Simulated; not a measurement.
**Molecular dynamics of ZrH4ClO2F (part 1 of 3)**

System: ZrH4ClO2F.
Method: RKS r2SCAN-D4/def2-SVP.

It belongs to a series of runs on one base structure; here: dynamics from the highest image of the converged band. Figures and captions count atoms from 1; the log counts them from 0 in places.

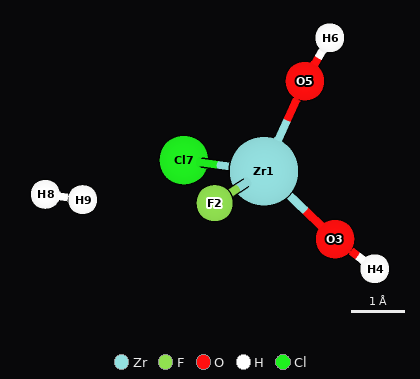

The input geometry (ball-and-stick view, seen at a tilt; atoms are numbered from 1 in the order of the input). Sticks mark near contacts.

Input file
```yaml
crystal:
  periodic: [false, false, false]
  atoms:
    - { symbol: Zr, position_ang: [-0.007942, 0.028412, -0.346538] }
    - { symbol: F, position_ang: [-0.333079, 0.329524, 1.516276] }
    - { symbol: O, position_ang: [1.857074, -0.295077, -0.589498] }
    - { symbol: H, position_ang: [2.791741, -0.374782, -0.789842] }
    - { symbol: O, position_ang: [-0.570711, 1.573645, -1.31397] }
    - { symbol: H, position_ang: [-0.768283, 2.352258, -1.838167] }
    - { symbol: Cl, position_ang: [-1.243024, -1.863629, -1.090014] }
    - { symbol: H, position_ang: [-2.827736, -1.356188, 2.655467] }
    - { symbol: H, position_ang: [-2.239241, -0.883861, 2.576483] }
basis:
  gaussian: { orbitals: def2-SVP }
hamiltonian:
  xc: r2scan
  dispersion: d4
md:
  timestep: 0.5
  n_steps: 200
  ensemble: nve
  temperature: 100.0
  initial_velocities: maxwell_boltzmann
  seed: 11906
```

Hardware: 4 threads of Arm Neoverse V1, 24 GiB of memory available, shared host.

Launched with:
```bash
dft run input.yaml --threads 4 --pin off --max-ram 5120MiB --backend cpu --events-out ev --progress --plain --runs-dir out
```

Output
```
Engine: dft, aarch64-unknown-linux-gnu
Functional definition: r2SCAN
  parameter k0 = 0.174
  parameter k1 = 0.065
  parameter a1 = 4.9479
  exchange = r2scan_x(k0 = k0, k1 = k1, a1 = a1)
  correlation = r2scan_c
1139 factors; their error is unknown
mean field evaluation 1: about -20661.9156 eV, gradient 8.4e1 eV
mean field evaluation 2: about -20539.3723 eV, gradient 2.6e2 eV
mean field evaluation 4: about -20673.6990 eV, gradient 1.6e1 eV
mean field evaluation 8: about -20674.2965 eV, gradient 6.7e-2 eV
mean field evaluation 16: about -20674.2614 eV, gradient 2.7e-5 eV
mean field -20674.26136325 eV, -759.7650915819 hartree, gradient 2.7e-5 eV, S^2 0.000000; 0 other end points of the search recorded, 0 dependent functions left out
the calculation of the forces begins
reference -20674.26139561 eV, -759.7650927710 hartree; 29, 29 occupied and 82, 82 virtual orbitals, 1139 factors
md step     0: t =     0.00 fs  T =   100.0 K  F+E_penalty+E_count = -20674.30618396 eV  E_kin = 0.090482 eV  conserved = -20674.21570196 eV  (29 SCF iters)
these checks for a lower state are left out or cut short: starts, cluster_reference, orbital_swaps, neighbouring_geometries, increment
1139 factors; their error is unknown
mean field -20674.26020330 eV, -759.7650489543 hartree, gradient 1.5e-5 eV, S^2 0.000000; 0 other end points of the search recorded, 0 dependent functions left out
the calculation of the forces begins
reference -20674.26023564 eV, -759.7650501429 hartree; 29, 29 occupied and 82, 82 virtual orbitals, 1139 factors
md step     1: t =     0.50 fs  T =    98.7 K  F+E_penalty+E_count = -20674.30501359 eV  E_kin = 0.089348 eV  conserved = -20674.21566559 eV  (33 SCF iters, 3 dispersion substeps)
[... from here on the SCF iterations and repeated set-up lines of each step are left out, up to the last step ...]
md step     2: t =     1.00 fs  T =    95.6 K  F+E_penalty+E_count = -20674.30206243 eV  E_kin = 0.086484 eV  conserved = -20674.21557801 eV  (33 SCF iters, 3 dispersion substeps)
md step     3: t =     1.50 fs  T =    92.0 K  F+E_penalty+E_count = -20674.29869263 eV  E_kin = 0.083207 eV  conserved = -20674.21548544 eV  (32 SCF iters, 3 dispersion substeps)
md step     4: t =     2.00 fs  T =    89.4 K  F+E_penalty+E_count = -20674.29635314 eV  E_kin = 0.080921 eV  conserved = -20674.21543244 eV  (32 SCF iters, 3 dispersion substeps)
md step     5: t =     2.50 fs  T =    88.9 K  F+E_penalty+E_count = -20674.29587818 eV  E_kin = 0.080435 eV  conserved = -20674.21544334 eV  (32 SCF iters, 3 dispersion substeps)
md step     6: t =     3.00 fs  T =    90.2 K  F+E_penalty+E_count = -20674.29710154 eV  E_kin = 0.081588 eV  conserved = -20674.21551317 eV  (33 SCF iters, 3 dispersion substeps)
md step     7: t =     3.50 fs  T =    92.1 K  F+E_penalty+E_count = -20674.29893499 eV  E_kin = 0.083326 eV  conserved = -20674.21560920 eV  (32 SCF iters, 3 dispersion substeps)
md step     8: t =     4.00 fs  T =    93.1 K  F+E_penalty+E_count = -20674.29988592 eV  E_kin = 0.084203 eV  conserved = -20674.21568312 eV  (32 SCF iters, 3 dispersion substeps)
md step     9: t =     4.50 fs  T =    91.9 K  F+E_penalty+E_count = -20674.29881272 eV  E_kin = 0.083120 eV  conserved = -20674.21569289 eV  (32 SCF iters, 3 dispersion substeps)
md step    10: t =     5.00 fs  T =    88.4 K  F+E_penalty+E_count = -20674.29557067 eV  E_kin = 0.079943 eV  conserved = -20674.21562721 eV  (32 SCF iters, 3 dispersion substeps)
md step    11: t =     5.50 fs  T =    83.6 K  F+E_penalty+E_count = -20674.29117280 eV  E_kin = 0.075655 eV  conserved = -20674.21551828 eV  (32 SCF iters, 3 dispersion substeps)
md step    12: t =     6.00 fs  T =    79.4 K  F+E_penalty+E_count = -20674.28728530 eV  E_kin = 0.071857 eV  conserved = -20674.21542848 eV  (32 SCF iters, 3 dispersion substeps)
md step    13: t =     6.50 fs  T =    77.2 K  F+E_penalty+E_count = -20674.28527536 eV  E_kin = 0.069863 eV  conserved = -20674.21541233 eV  (32 SCF iters, 3 dispersion substeps)
md step    14: t =     7.00 fs  T =    77.3 K  F+E_penalty+E_count = -20674.28538731 eV  E_kin = 0.069908 eV  conserved = -20674.21547905 eV  (32 SCF iters, 3 dispersion substeps)
md step    15: t =     7.50 fs  T =    78.5 K  F+E_penalty+E_count = -20674.28660330 eV  E_kin = 0.071017 eV  conserved = -20674.21558611 eV  (33 SCF iters, 3 dispersion substeps)
md step    16: t =     8.00 fs  T =    79.1 K  F+E_penalty+E_count = -20674.28728497 eV  E_kin = 0.071616 eV  conserved = -20674.21566901 eV  (33 SCF iters, 3 dispersion substeps)
md step    17: t =     8.50 fs  T =    77.9 K  F+E_penalty+E_count = -20674.28615441 eV  E_kin = 0.070472 eV  conserved = -20674.21568263 eV  (32 SCF iters, 3 dispersion substeps)
md step    18: t =     9.00 fs  T =    74.5 K  F+E_penalty+E_count = -20674.28299337 eV  E_kin = 0.067369 eV  conserved = -20674.21562409 eV  (30 SCF iters, 3 dispersion substeps)
md step    19: t =     9.50 fs  T =    69.8 K  F+E_penalty+E_count = -20674.27870112 eV  E_kin = 0.063173 eV  conserved = -20674.21552775 eV  (33 SCF iters, 3 dispersion substeps)
md step    20: t =    10.00 fs  T =    65.6 K  F+E_penalty+E_count = -20674.27477182 eV  E_kin = 0.059329 eV  conserved = -20674.21544287 eV  (33 SCF iters, 3 dispersion substeps)
md step    21: t =    10.50 fs  T =    63.1 K  F+E_penalty+E_count = -20674.27252848 eV  E_kin = 0.057119 eV  conserved = -20674.21540959 eV  (25 SCF iters, 3 dispersion substeps)
md step    22: t =    11.00 fs  T =    63.0 K  F+E_penalty+E_count = -20674.27249051 eV  E_kin = 0.057048 eV  conserved = -20674.21544295 eV  (25 SCF iters, 3 dispersion substeps)
md step    23: t =    11.50 fs  T =    64.8 K  F+E_penalty+E_count = -20674.27413536 eV  E_kin = 0.058608 eV  conserved = -20674.21552760 eV  (32 SCF iters, 3 dispersion substeps)
md step    24: t =    12.00 fs  T =    66.9 K  F+E_penalty+E_count = -20674.27614242 eV  E_kin = 0.060519 eV  conserved = -20674.21562331 eV  (33 SCF iters, 3 dispersion substeps)
md step    25: t =    12.50 fs  T =    67.8 K  F+E_penalty+E_count = -20674.27702784 eV  E_kin = 0.061347 eV  conserved = -20674.21568096 eV  (32 SCF iters, 3 dispersion substeps)
md step    26: t =    13.00 fs  T =    66.6 K  F+E_penalty+E_count = -20674.27590860 eV  E_kin = 0.060242 eV  conserved = -20674.21566646 eV  (32 SCF iters, 3 dispersion substeps)
md step    27: t =    13.50 fs  T =    63.5 K  F+E_penalty+E_count = -20674.27302088 eV  E_kin = 0.057438 eV  conserved = -20674.21558282 eV  (33 SCF iters, 3 dispersion substeps)
md step    28: t =    14.00 fs  T =    59.9 K  F+E_penalty+E_count = -20674.26966012 eV  E_kin = 0.054185 eV  conserved = -20674.21547488 eV  (33 SCF iters, 3 dispersion substeps)
md step    29: t =    14.50 fs  T =    57.6 K  F+E_penalty+E_count = -20674.26748376 eV  E_kin = 0.052077 eV  conserved = -20674.21540688 eV  (33 SCF iters, 3 dispersion substeps)
md step    30: t =    15.00 fs  T =    57.6 K  F+E_penalty+E_count = -20674.26753263 eV  E_kin = 0.052111 eV  conserved = -20674.21542130 eV  (26 SCF iters, 3 dispersion substeps)
md step    31: t =    15.50 fs  T =    59.8 K  F+E_penalty+E_count = -20674.26958810 eV  E_kin = 0.054079 eV  conserved = -20674.21550927 eV  (32 SCF iters, 3 dispersion substeps)
md step    32: t =    16.00 fs  T =    62.7 K  F+E_penalty+E_count = -20674.27230515 eV  E_kin = 0.056688 eV  conserved = -20674.21561686 eV  (33 SCF iters, 3 dispersion substeps)
md step    33: t =    16.50 fs  T =    64.5 K  F+E_penalty+E_count = -20674.27402743 eV  E_kin = 0.058345 eV  conserved = -20674.21568217 eV  (33 SCF iters, 3 dispersion substeps)
md step    34: t =    17.00 fs  T =    64.2 K  F+E_penalty+E_count = -20674.27373424 eV  E_kin = 0.058061 eV  conserved = -20674.21567294 eV  (32 SCF iters, 3 dispersion substeps)
md step    35: t =    17.50 fs  T =    61.8 K  F+E_penalty+E_count = -20674.27154731 eV  E_kin = 0.055947 eV  conserved = -20674.21560009 eV  (32 SCF iters, 3 dispersion substeps)
md step    36: t =    18.00 fs  T =    58.7 K  F+E_penalty+E_count = -20674.26857788 eV  E_kin = 0.053073 eV  conserved = -20674.21550509 eV  (33 SCF iters, 3 dispersion substeps)
md step    37: t =    18.50 fs  T =    56.2 K  F+E_penalty+E_count = -20674.26629187 eV  E_kin = 0.050856 eV  conserved = -20674.21543573 eV  (26 SCF iters, 3 dispersion substeps)
md step    38: t =    19.00 fs  T =    55.6 K  F+E_penalty+E_count = -20674.26576448 eV  E_kin = 0.050340 eV  conserved = -20674.21542443 eV  (30 SCF iters, 3 dispersion substeps)
md step    39: t =    19.50 fs  T =    57.1 K  F+E_penalty+E_count = -20674.26716827 eV  E_kin = 0.051692 eV  conserved = -20674.21547626 eV  (26 SCF iters, 3 dispersion substeps)
md step    40: t =    20.00 fs  T =    59.8 K  F+E_penalty+E_count = -20674.26969291 eV  E_kin = 0.054125 eV  conserved = -20674.21556749 eV  (32 SCF iters, 3 dispersion substeps)
md step    41: t =    20.50 fs  T =    62.2 K  F+E_penalty+E_count = -20674.27192081 eV  E_kin = 0.056266 eV  conserved = -20674.21565446 eV  (33 SCF iters, 3 dispersion substeps)
md step    42: t =    21.00 fs  T =    62.8 K  F+E_penalty+E_count = -20674.27251343 eV  E_kin = 0.056822 eV  conserved = -20674.21569166 eV  (33 SCF iters, 3 dispersion substeps)
md step    43: t =    21.50 fs  T =    61.1 K  F+E_penalty+E_count = -20674.27091548 eV  E_kin = 0.055260 eV  conserved = -20674.21565514 eV  (32 SCF iters, 3 dispersion substeps)
md step    44: t =    22.00 fs  T =    57.6 K  F+E_penalty+E_count = -20674.26771252 eV  E_kin = 0.052152 eV  conserved = -20674.21556030 eV  (33 SCF iters, 3 dispersion substeps)
md step    45: t =    22.50 fs  T =    54.1 K  F+E_penalty+E_count = -20674.26437869 eV  E_kin = 0.048919 eV  conserved = -20674.21545942 eV  (32 SCF iters, 3 dispersion substeps)
md step    46: t =    23.00 fs  T =    52.0 K  F+E_penalty+E_count = -20674.26246884 eV  E_kin = 0.047056 eV  conserved = -20674.21541279 eV  (25 SCF iters, 3 dispersion substeps)
md step    47: t =    23.50 fs  T =    52.2 K  F+E_penalty+E_count = -20674.26270066 eV  E_kin = 0.047251 eV  conserved = -20674.21544925 eV  (24 SCF iters, 3 dispersion substeps)
md step    48: t =    24.00 fs  T =    54.1 K  F+E_penalty+E_count = -20674.26451956 eV  E_kin = 0.048974 eV  conserved = -20674.21554556 eV  (33 SCF iters, 3 dispersion substeps)
md step    49: t =    24.50 fs  T =    56.1 K  F+E_penalty+E_count = -20674.26644764 eV  E_kin = 0.050805 eV  conserved = -20674.21564307 eV  (32 SCF iters, 3 dispersion substeps)
md step    50: t =    25.00 fs  T =    56.7 K  F+E_penalty+E_count = -20674.26697397 eV  E_kin = 0.051287 eV  conserved = -20674.21568681 eV  (33 SCF iters, 3 dispersion substeps)
md step    51: t =    25.50 fs  T =    55.0 K  F+E_penalty+E_count = -20674.26540062 eV  E_kin = 0.049744 eV  conserved = -20674.21565703 eV  (32 SCF iters, 3 dispersion substeps)
md step    52: t =    26.00 fs  T =    51.5 K  F+E_penalty+E_count = -20674.26216163 eV  E_kin = 0.046587 eV  conserved = -20674.21557426 eV  (33 SCF iters, 3 dispersion substeps)
md step    53: t =    26.50 fs  T =    47.6 K  F+E_penalty+E_count = -20674.25852095 eV  E_kin = 0.043038 eV  conserved = -20674.21548246 eV  (33 SCF iters, 3 dispersion substeps)
md step    54: t =    27.00 fs  T =    44.7 K  F+E_penalty+E_count = -20674.25589522 eV  E_kin = 0.040470 eV  conserved = -20674.21542556 eV  (25 SCF iters, 3 dispersion substeps)
md step    55: t =    27.50 fs  T =    43.9 K  F+E_penalty+E_count = -20674.25516624 eV  E_kin = 0.039737 eV  conserved = -20674.21542912 eV  (25 SCF iters, 3 dispersion substeps)
md step    56: t =    28.00 fs  T =    45.1 K  F+E_penalty+E_count = -20674.25627928 eV  E_kin = 0.040789 eV  conserved = -20674.21549060 eV  (25 SCF iters, 3 dispersion substeps)
md step    57: t =    28.50 fs  T =    47.2 K  F+E_penalty+E_count = -20674.25827685 eV  E_kin = 0.042695 eV  conserved = -20674.21558178 eV  (33 SCF iters, 3 dispersion substeps)
md step    58: t =    29.00 fs  T =    48.7 K  F+E_penalty+E_count = -20674.25974856 eV  E_kin = 0.044091 eV  conserved = -20674.21565804 eV  (29 SCF iters, 3 dispersion substeps)
md step    59: t =    29.50 fs  T =    48.5 K  F+E_penalty+E_count = -20674.25953042 eV  E_kin = 0.043853 eV  conserved = -20674.21567769 eV  (33 SCF iters, 3 dispersion substeps)
md step    60: t =    30.00 fs  T =    46.1 K  F+E_penalty+E_count = -20674.25734541 eV  E_kin = 0.041720 eV  conserved = -20674.21562494 eV  (33 SCF iters, 3 dispersion substeps)
md step    61: t =    30.50 fs  T =    42.6 K  F+E_penalty+E_count = -20674.25403222 eV  E_kin = 0.038508 eV  conserved = -20674.21552432 eV  (33 SCF iters, 3 dispersion substeps)
md step    62: t =    31.00 fs  T =    39.5 K  F+E_penalty+E_count = -20674.25115336 eV  E_kin = 0.035721 eV  conserved = -20674.21543240 eV  (25 SCF iters, 3 dispersion substeps)
md step    63: t =    31.50 fs  T =    38.4 K  F+E_penalty+E_count = -20674.25012511 eV  E_kin = 0.034720 eV  conserved = -20674.21540476 eV  (25 SCF iters, 3 dispersion substeps)
md step    64: t =    32.00 fs  T =    39.7 K  F+E_penalty+E_count = -20674.25137364 eV  E_kin = 0.035915 eV  conserved = -20674.21545858 eV  (24 SCF iters, 3 dispersion substeps)
md step    65: t =    32.50 fs  T =    42.6 K  F+E_penalty+E_count = -20674.25407577 eV  E_kin = 0.038515 eV  conserved = -20674.21556037 eV  (26 SCF iters, 3 dispersion substeps)
md step    66: t =    33.00 fs  T =    45.3 K  F+E_penalty+E_count = -20674.25666472 eV  E_kin = 0.041015 eV  conserved = -20674.21564947 eV  (33 SCF iters, 3 dispersion substeps)
md step    67: t =    33.50 fs  T =    46.5 K  F+E_penalty+E_count = -20674.25775359 eV  E_kin = 0.042076 eV  conserved = -20674.21567746 eV  (33 SCF iters, 3 dispersion substeps)
md step    68: t =    34.00 fs  T =    45.6 K  F+E_penalty+E_count = -20674.25688487 eV  E_kin = 0.041251 eV  conserved = -20674.21563404 eV  (33 SCF iters, 3 dispersion substeps)
md step    69: t =    34.50 fs  T =    43.3 K  F+E_penalty+E_count = -20674.25470527 eV  E_kin = 0.039159 eV  conserved = -20674.21554639 eV  (33 SCF iters, 3 dispersion substeps)
md step    70: t =    35.00 fs  T =    41.0 K  F+E_penalty+E_count = -20674.25255863 eV  E_kin = 0.037099 eV  conserved = -20674.21545995 eV  (25 SCF iters, 3 dispersion substeps)
md step    71: t =    35.50 fs  T =    40.2 K  F+E_penalty+E_count = -20674.25178148 eV  E_kin = 0.036366 eV  conserved = -20674.21541591 eV  (25 SCF iters, 3 dispersion substeps)
md step    72: t =    36.00 fs  T =    41.6 K  F+E_penalty+E_count = -20674.25305611 eV  E_kin = 0.037622 eV  conserved = -20674.21543454 eV  (26 SCF iters, 3 dispersion substeps)
md step    73: t =    36.50 fs  T =    44.9 K  F+E_penalty+E_count = -20674.25609010 eV  E_kin = 0.040582 eV  conserved = -20674.21550798 eV  (25 SCF iters, 3 dispersion substeps)
md step    74: t =    37.00 fs  T =    48.8 K  F+E_penalty+E_count = -20674.25974153 eV  E_kin = 0.044139 eV  conserved = -20674.21560267 eV  (33 SCF iters, 3 dispersion substeps)
md step    75: t =    37.50 fs  T =    51.8 K  F+E_penalty+E_count = -20674.26254943 eV  E_kin = 0.046878 eV  conserved = -20674.21567168 eV  (32 SCF iters, 3 dispersion substeps)
md step    76: t =    38.00 fs  T =    52.8 K  F+E_penalty+E_count = -20674.26346520 eV  E_kin = 0.047789 eV  conserved = -20674.21567625 eV  (32 SCF iters, 3 dispersion substeps)
md step    77: t =    38.50 fs  T =    51.8 K  F+E_penalty+E_count = -20674.26244410 eV  E_kin = 0.046835 eV  conserved = -20674.21560898 eV  (33 SCF iters, 3 dispersion substeps)
md step    78: t =    39.00 fs  T =    49.8 K  F+E_penalty+E_count = -20674.26054295 eV  E_kin = 0.045038 eV  conserved = -20674.21550445 eV  (29 SCF iters, 3 dispersion substeps)
md step    79: t =    39.50 fs  T =    48.6 K  F+E_penalty+E_count = -20674.25937714 eV  E_kin = 0.043953 eV  conserved = -20674.21542391 eV  (33 SCF iters, 3 dispersion substeps)
md step    80: t =    40.00 fs  T =    49.5 K  F+E_penalty+E_count = -20674.26018308 eV  E_kin = 0.044766 eV  conserved = -20674.21541739 eV  (26 SCF iters, 3 dispersion substeps)
md step    81: t =    40.50 fs  T =    52.6 K  F+E_penalty+E_count = -20674.26305778 eV  E_kin = 0.047568 eV  conserved = -20674.21549014 eV  (32 SCF iters, 3 dispersion substeps)
md step    82: t =    41.00 fs  T =    56.7 K  F+E_penalty+E_count = -20674.26688586 eV  E_kin = 0.051288 eV  conserved = -20674.21559770 eV  (33 SCF iters, 3 dispersion substeps)
md step    83: t =    41.50 fs  T =    60.0 K  F+E_penalty+E_count = -20674.27000923 eV  E_kin = 0.054332 eV  conserved = -20674.21567753 eV  (32 SCF iters, 3 dispersion substeps)
md step    84: t =    42.00 fs  T =    61.3 K  F+E_penalty+E_count = -20674.27118180 eV  E_kin = 0.055494 eV  conserved = -20674.21568807 eV  (33 SCF iters, 3 dispersion substeps)
md step    85: t =    42.50 fs  T =    60.3 K  F+E_penalty+E_count = -20674.27021744 eV  E_kin = 0.054588 eV  conserved = -20674.21562903 eV  (33 SCF iters, 3 dispersion substeps)
md step    86: t =    43.00 fs  T =    58.0 K  F+E_penalty+E_count = -20674.26801021 eV  E_kin = 0.052475 eV  conserved = -20674.21553508 eV  (33 SCF iters, 3 dispersion substeps)
md step    87: t =    43.50 fs  T =    55.9 K  F+E_penalty+E_count = -20674.26600654 eV  E_kin = 0.050552 eV  conserved = -20674.21545438 eV  (32 SCF iters, 3 dispersion substeps)
```

The r2SCAN-D4/def2-SVP dynamics run behind this (9 atoms in its input) took 9 min (wall time) on 4 threads of Arm Neoverse V1. The machine was shared, so the time is rough. The program was a development build.
